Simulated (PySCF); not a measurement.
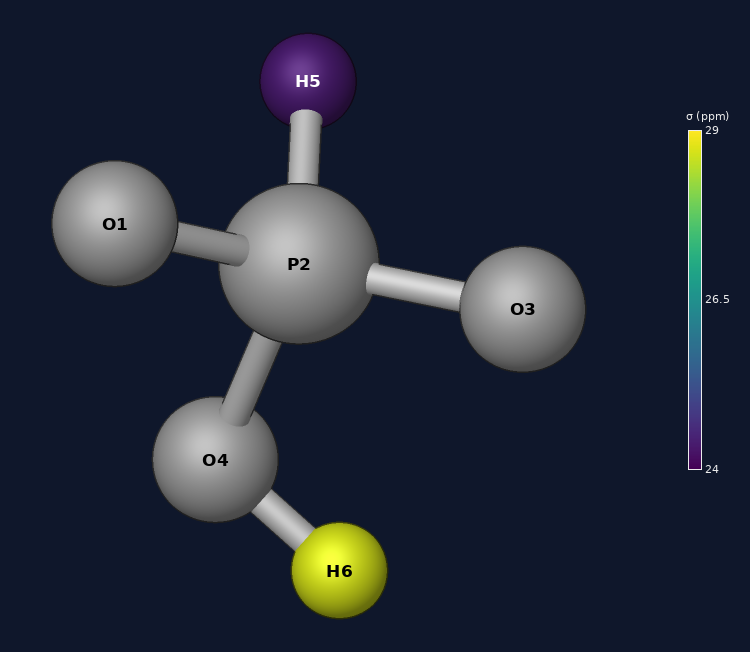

Atoms are coloured by their isotropic NMR shieldings (H only, the others grey). Charge −1, singlet. Geometry: a distorted geometry made from a computed GFN2-xTB structure, not a minimum. Method: GIAO PBE0/pcSseg-1 NMR shielding, non-relativistic, gas phase (PySCF 2.14.0).

Give the isotropic NMR shieldings of the H atoms atom by atom.

| atom | σ (ppm) |
| --- | --- |
| H5 | 24.37 |
| H6 | 28.67 |

The PBE0/pcSseg-1 NMR shielding run behind this (6 atoms in its input) needed 11 s of wall time on one thread (processor not recorded).
